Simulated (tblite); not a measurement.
## Geometry relaxation, with input and output: CH8BSi2 (part 2 of 2)

CH8BSi2, multiplicity 2, SMILES [CH2][SiH2]B[SiH3]; GFN2-xTB geometry optimisation, gas phase (tblite 0.8.0). 

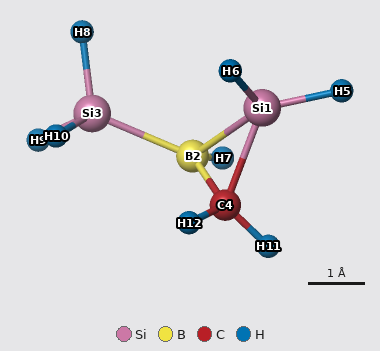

Figure 1. The geometry at step 152 of the log (ball-and-stick view, seen at a tilt; atoms are numbered from 1 in the order of the input).

### Trajectory as extended XYZ, continued
```
12
Properties=species:S:1:pos:R:3:forces:R:3 step=96 energy=-293.13513
Si    1.0659    0.3535    0.3668   -0.0100  -0.0070  -0.0010
B    -0.4551   -0.2813   -0.7365    0.0080   0.0280  -0.0020
Si   -2.2890    0.3841   -0.5130    0.0100   0.0120   0.0150
C     2.4378   -0.8700    0.4183   -0.0070  -0.0240   0.0030
H     1.5692    1.6164   -0.2231    0.0110  -0.0010  -0.0030
H     0.7020    0.6564    1.7637   -0.0020   0.0010  -0.0110
H    -0.2221   -1.0615   -1.5826    0.0010   0.0040   0.0010
H    -2.3687    1.8458   -0.6865    0.0000  -0.0070   0.0030
H    -3.2879   -0.1505   -1.4547    0.0000  -0.0160   0.0060
H    -2.8442    0.1116    0.8239    0.0020  -0.0090  -0.0090
H     3.0595   -1.0668   -0.4394   -0.0020  -0.0010   0.0130
H     2.5763   -1.5669    1.2279   -0.0100   0.0210  -0.0140
12
Properties=species:S:1:pos:R:3:forces:R:3 step=104 energy=-293.13610
Si    1.0678    0.3544    0.3593   -0.0330  -0.0030   0.0000
B    -0.4498   -0.2673   -0.7515   -0.0030   0.0200   0.0180
Si   -2.2862    0.3766   -0.5006   -0.0110   0.0100  -0.0120
C     2.4286   -0.8783    0.4240   -0.0050   0.0140  -0.0090
H     1.5818    1.6092   -0.2361    0.0190   0.0270  -0.0010
H     0.6951    0.6610    1.7526    0.0080   0.0140  -0.0040
H    -0.2155   -1.0162   -1.6233    0.0130  -0.0140  -0.0190
H    -2.3671    1.8383   -0.6757   -0.0140  -0.0050   0.0080
H    -3.2837   -0.1647   -1.4396   -0.0100  -0.0090  -0.0040
H    -2.8453    0.0989    0.8326    0.0200  -0.0040   0.0040
H     3.0422   -1.0981   -0.4332    0.0070  -0.0170   0.0070
H     2.5759   -1.5428    1.2564    0.0090  -0.0350   0.0120
12
Properties=species:S:1:pos:R:3:forces:R:3 step=112 energy=-293.13904
Si    1.0748    0.3798    0.3293    0.0080  -0.0360   0.0360
B    -0.4378   -0.2267   -0.8001    0.0920   0.0200   0.0450
Si   -2.2845    0.3529   -0.4870    0.0220   0.0240  -0.0130
C     2.3926   -0.9023    0.4387   -0.0120   0.0570   0.0020
H     1.6434    1.6226   -0.2475   -0.0010  -0.0230  -0.0100
H     0.6808    0.7114    1.7143    0.0320  -0.0070  -0.0420
H    -0.1836   -0.9251   -1.7080   -0.0150  -0.0050  -0.0180
H    -2.3981    1.8152   -0.6379   -0.0290   0.0000  -0.0110
H    -3.2916   -0.2066   -1.4024   -0.0330  -0.0070  -0.0130
H    -2.7954    0.0577    0.8602    0.0080  -0.0230   0.0180
H     3.0047   -1.1867   -0.4006   -0.0320   0.0260  -0.0340
H     2.5385   -1.5214    1.3058   -0.0390  -0.0280   0.0390
12
Properties=species:S:1:pos:R:3:forces:R:3 step=120 energy=-293.15535
Si    1.1471    0.5017    0.2393    0.2300   0.0220   0.0120
B    -0.3614   -0.0279   -0.9154   -0.1490  -0.0260  -0.0280
Si   -2.2512    0.2379   -0.4181    0.0230   0.0250  -0.0020
C     2.2315   -0.9702    0.5074   -0.1430  -0.1550   0.3160
H     1.9746    1.5888   -0.3407   -0.0490  -0.0770  -0.0520
H     0.7402    1.0213    1.5566   -0.0080  -0.0490   0.0610
H    -0.1186   -0.5019   -1.9645    0.0460   0.0200   0.0550
H    -2.5932    1.6743   -0.5038   -0.0090  -0.0650  -0.0620
H    -3.2288   -0.4604   -1.2864    0.0800   0.0780   0.1350
H    -2.6107   -0.1180    0.9697    0.0420  -0.0630  -0.1140
H     2.9412   -1.3249   -0.2266   -0.1420   0.0340   0.0930
H     2.0730   -1.6499    1.3476    0.0790   0.2560  -0.4140
12
Properties=species:S:1:pos:R:3:forces:R:3 step=128 energy=-293.19157
Si    1.1710    0.6184    0.2036    0.0280   0.0180   0.0240
B    -0.2848    0.0595   -1.0048   -0.0350   0.0340   0.1440
Si   -2.1409    0.1715   -0.3792    0.0460   0.0180  -0.1100
C     2.0145   -0.9779    0.5545    0.0710  -0.0890  -0.0290
H     2.1253    1.5733   -0.3983    0.0140  -0.0290   0.0230
H     0.7118    1.2181    1.4701    0.0390   0.0000   0.0040
H    -0.0170   -0.3382   -2.0713    0.0400  -0.0370  -0.0620
H    -2.6087    1.5724   -0.4320   -0.0040  -0.0520   0.0580
H    -3.1523   -0.5730   -1.1431   -0.0310  -0.0480  -0.0450
H    -2.3071   -0.2964    1.0032   -0.0400   0.0270   0.0650
H     2.7329   -1.3735   -0.1532   -0.1530  -0.0290   0.1470
H     1.6992   -1.6833    1.3154    0.0260   0.1870  -0.2180
12
Properties=species:S:1:pos:R:3:forces:R:3 step=136 energy=-293.30916
Si    1.2620    1.0024    0.1403    0.8550  -1.3560   0.2110
B     0.0036    0.0404   -1.0456    0.7040  -0.1970  -0.0730
Si   -1.7717   -0.1168   -0.3473   -0.9470   0.2790   0.7070
C     1.3530   -0.8637    0.4405   -1.1520   0.6610  -0.4600
H     2.5703    1.5421   -0.3527   -0.5030  -0.0680   0.1900
H     0.7779    1.6206    1.3607   -0.0350   0.3460   0.1100
H     0.2678   -0.0300   -2.2011    0.0980  -0.1580   0.3140
H    -2.4880    1.1746   -0.1387    0.1660   0.0410  -0.2130
H    -2.8754   -0.9006   -0.9069    0.0790  -0.2100  -0.2570
H    -1.7708   -0.5456    1.0676    0.0380  -0.1720   0.0390
H     2.0044   -1.5298   -0.1053   -0.0100   0.1520  -0.0650
H     0.6107   -1.4228    1.0534    0.7070   0.6830  -0.5020
12
Properties=species:S:1:pos:R:3:forces:R:3 step=144 energy=-294.37815
Si    1.3383    0.9978    0.2776   -0.2740   0.0410   0.2380
B     0.0603   -0.2058   -0.9692    0.2940  -0.1250   0.7650
Si   -1.7947   -0.0482   -0.3015   -0.2070   0.0340  -0.4040
C     1.1108   -0.8608    0.1068   -1.7040   0.5670  -0.2820
H     2.5922    1.5765   -0.1438    0.3150   0.1790  -0.1850
H     0.8465    1.7302    1.4681    0.0840  -0.2260  -0.2780
H     0.3035   -0.2469   -2.1129    0.2020   0.1050  -0.1690
H    -2.5774    1.2243   -0.1178    0.2860  -0.3290  -0.3190
H    -2.6737   -0.9875   -1.1086    0.2090   0.4170   0.4730
H    -1.7262   -0.4744    1.0989   -0.2530  -0.2520   0.2690
H     1.8965   -1.5007   -0.2088    0.6050  -0.2330  -0.0830
H     0.5676   -1.2335    0.9760    0.4420  -0.1770  -0.0240
12
Properties=species:S:1:pos:R:3:forces:R:3 step=152 energy=-294.59880
Si    1.3061    0.9946    0.2418   -0.0490   0.1340   0.1790
B     0.0513   -0.3063   -0.9060    0.0190   0.1280  -0.0670
Si   -1.8030   -0.0459   -0.2989   -0.1180  -0.2310   0.1110
C     1.1106   -0.8881    0.1059    0.0020   0.0180  -0.1660
H     2.5240    1.6665   -0.2160   -0.0520  -0.0460  -0.0380
H     0.8439    1.5785    1.5063    0.0480   0.0250  -0.1250
H     0.3274   -0.2847   -2.0643    0.0150   0.0110   0.1950
H    -2.3857    1.3099   -0.2744    0.0650   0.0380  -0.0900
H    -2.7942   -0.8548   -1.0415    0.0380   0.0600  -0.0330
H    -2.0092   -0.4981    1.0980    0.0360   0.0390  -0.0180
H     2.0018   -1.4023   -0.2324    0.0130  -0.0670  -0.0590
H     0.7708   -1.2983    1.0465   -0.0160  -0.1080   0.1110
12
Properties=species:S:1:pos:R:3:forces:R:3 step=160 energy=-294.62296
Si    1.2935    0.9900    0.2881    0.0030  -0.0300   0.0540
B     0.0413   -0.2908   -0.8672    0.0040   0.0020   0.0290
Si   -1.8258   -0.0786   -0.2922   -0.0140  -0.0290   0.0260
C     1.1187   -0.8978    0.1087   -0.0290   0.0220   0.0280
H     2.4882    1.6181   -0.2745   -0.0150   0.0390   0.0080
H     0.8994    1.6188    1.5489    0.0290  -0.0140  -0.0720
H     0.3290   -0.2128   -2.0125    0.0180   0.0050   0.0020
H    -2.3396    1.3064   -0.3336   -0.0270   0.0150  -0.0260
H    -2.8075   -0.8532   -1.0785    0.0320   0.0150   0.0200
H    -2.0717   -0.4881    1.1077   -0.0030   0.0050  -0.0200
H     2.0117   -1.3826   -0.2717   -0.0160  -0.0230  -0.0110
H     0.8068   -1.3587    1.0416    0.0170  -0.0070  -0.0400
12
Properties=species:S:1:pos:R:3:forces:R:3 step=168 energy=-294.62577
Si    1.3173    0.9781    0.2993   -0.0080   0.0140   0.0110
B     0.0382   -0.2764   -0.8499    0.0040   0.0060  -0.0080
Si   -1.8330   -0.0756   -0.2881    0.0020  -0.0060   0.0070
C     1.1193   -0.9041    0.1107    0.0080   0.0040  -0.0080
H     2.4947    1.6303   -0.2725   -0.0080  -0.0030   0.0000
H     0.9187    1.6277    1.5441    0.0110  -0.0140   0.0020
H     0.3288   -0.1851   -1.9941    0.0050  -0.0050  -0.0040
H    -2.3695    1.3002   -0.3532   -0.0080   0.0080  -0.0110
H    -2.7885   -0.8679   -1.0861    0.0040  -0.0060   0.0080
H    -2.0954   -0.4828    1.1078   -0.0020   0.0070   0.0030
H     1.9978   -1.3979   -0.2932   -0.0140  -0.0020   0.0150
H     0.8155   -1.3757    1.0400    0.0050  -0.0030  -0.0130
12
Properties=species:S:1:pos:R:3:forces:R:3 step=176 energy=-294.62650
Si    1.3215    0.9795    0.3069   -0.0010  -0.0130   0.0110
B     0.0378   -0.2600   -0.8481   -0.0170  -0.0020   0.0020
Si   -1.8364   -0.0706   -0.2874   -0.0010  -0.0150   0.0000
C     1.1149   -0.9016    0.1069    0.0060  -0.0140  -0.0070
H     2.5005    1.6191   -0.2743    0.0030   0.0150  -0.0050
H     0.9569    1.6197    1.5670   -0.0020  -0.0130  -0.0010
H     0.3267   -0.1677   -1.9930    0.0020   0.0070   0.0030
H    -2.3975    1.2944   -0.3741    0.0050   0.0000  -0.0050
H    -2.7718   -0.8905   -1.0814   -0.0030  -0.0040   0.0000
H    -2.1063   -0.4724    1.1093    0.0150   0.0220  -0.0050
H     1.9897   -1.4003   -0.2990   -0.0090   0.0120   0.0080
H     0.8079   -1.3788    1.0321    0.0020   0.0060  -0.0010
12
Properties=species:S:1:pos:R:3:forces:R:3 step=184 energy=-294.62765
Si    1.3252    0.9733    0.3202   -0.0180   0.0080   0.0070
B     0.0358   -0.2544   -0.8464   -0.0170  -0.0180   0.0020
Si   -1.8404   -0.0687   -0.2933   -0.0010   0.0090   0.0060
C     1.1125   -0.9042    0.1036    0.0240  -0.0070  -0.0280
H     2.4812    1.6387   -0.2791    0.0010  -0.0030   0.0040
H     0.9908    1.5781    1.6057   -0.0070   0.0030  -0.0060
H     0.3249   -0.1579   -1.9914    0.0070   0.0160   0.0170
H    -2.4070    1.2913   -0.4177    0.0000  -0.0050  -0.0120
H    -2.7680   -0.9155   -1.0704    0.0090   0.0060   0.0250
H    -2.1068   -0.4245    1.1166    0.0060   0.0030  -0.0150
H     1.9854   -1.3986   -0.3101    0.0030  -0.0140   0.0060
H     0.8104   -1.3868    1.0273   -0.0060   0.0010  -0.0040
12
Properties=species:S:1:pos:R:3:forces:R:3 step=192 energy=-294.62875
Si    1.3165    0.9649    0.3315   -0.0060   0.0020  -0.0020
B     0.0382   -0.2527   -0.8503    0.0010   0.0060   0.0100
Si   -1.8357   -0.0624   -0.2960   -0.0010   0.0040   0.0050
C     1.1128   -0.9122    0.0946    0.0130   0.0040  -0.0210
H     2.4515    1.6526   -0.2809    0.0200  -0.0020   0.0040
H     1.0026    1.5485    1.6313   -0.0140   0.0050   0.0030
H     0.3317   -0.1324   -1.9906    0.0060  -0.0030  -0.0170
H    -2.4111    1.2890   -0.4655    0.0000  -0.0100  -0.0050
H    -2.7612   -0.9432   -1.0345   -0.0060  -0.0030   0.0030
H    -2.0904   -0.3767    1.1248    0.0000   0.0090   0.0070
H     1.9875   -1.4090   -0.3137   -0.0140   0.0130   0.0020
H     0.8014   -1.3956    1.0143    0.0010  -0.0250   0.0110
12
Properties=species:S:1:pos:R:3:forces:R:3 step=200 energy=-294.63013
Si    1.3012    0.9596    0.3371    0.0110  -0.0270  -0.0090
B     0.0433   -0.2503   -0.8604    0.0250  -0.0220  -0.0170
Si   -1.8268   -0.0542   -0.2926   -0.0230   0.0210   0.0110
C     1.1158   -0.9202    0.0801    0.0000   0.0330   0.0040
H     2.4452    1.6597   -0.2449    0.0150  -0.0060   0.0070
H     0.9563    1.5308    1.6348   -0.0050  -0.0010   0.0030
H     0.3414   -0.1348   -2.0020   -0.0320   0.0150   0.0250
H    -2.4190    1.2845   -0.5090    0.0150  -0.0270  -0.0060
H    -2.7520   -0.9715   -0.9862   -0.0060  -0.0050   0.0130
H    -2.0635   -0.3064    1.1463    0.0080   0.0010  -0.0350
H     1.9935   -1.4075   -0.3313    0.0050   0.0180  -0.0150
H     0.8084   -1.4190    0.9930   -0.0130  -0.0010   0.0180
12
Properties=species:S:1:pos:R:3:forces:R:3 step=206 energy=-294.63281
Si    1.3153    0.9341    0.3814   -0.0010  -0.0030   0.0010
B     0.0386   -0.2131   -0.8721    0.0020   0.0000   0.0010
Si   -1.8306   -0.0385   -0.2962   -0.0040   0.0010   0.0010
C     1.1099   -0.9267    0.0364   -0.0010   0.0020   0.0000
H     2.4888    1.6310   -0.1433    0.0010   0.0000   0.0000
H     0.9486    1.4561    1.6939    0.0000  -0.0010  -0.0010
H     0.3310   -0.0398   -2.0065    0.0000   0.0000   0.0010
H    -2.4688    1.2521   -0.6272    0.0020  -0.0040   0.0010
H    -2.7324   -1.0486   -0.8851    0.0020   0.0030   0.0020
H    -2.0421   -0.1718    1.1612    0.0000   0.0000  -0.0040
H     1.9850   -1.3955   -0.4019    0.0000   0.0010   0.0000
H     0.8003   -1.4684    0.9243    0.0000   0.0010  -0.0010
```

This output came from the following input.

### Input file
```
{"job": {"kind": "relax", "xc": "GFN2-xTB", "basis": "xTB"}, "charge": 0, "multiplicity": 2}
Si     1.020111     0.364813     0.237458
B     -0.441137    -0.339747    -0.856087
Si    -2.208576     0.410492    -0.482733
C      2.325297    -0.882427     0.599502
H      1.502450     1.572264    -0.449728
H      0.460181     0.806074     1.531384
H     -0.417009    -1.438340    -1.305736
H     -2.086603     1.882250    -0.585669
H     -3.224570    -0.151305    -1.349896
H     -2.500233     0.134380     0.962123
H      3.343647    -0.509604     0.482210
H      2.170260    -1.878003     0.182081
```

The first line tells a small driver script what to run in tblite; the rest is the geometry in Å.

Launched with:
```bash
OMP_NUM_THREADS=1 python <driver script> task.json out
```

### Summary

```json
{"quantity": "outcome", "value": "converged"}
{"quantity": "total energy", "value": "−294.6328 eV"}
{"quantity": "hardware", "value": "1 CPU thread, shared host"}
{"quantity": "wall time", "value": "4.6 s"}
{"quantity": "peak memory", "value": "0.18 GiB"}
```

Hardware used: one thread of Arm Neoverse V1. The machine was shared with other jobs.
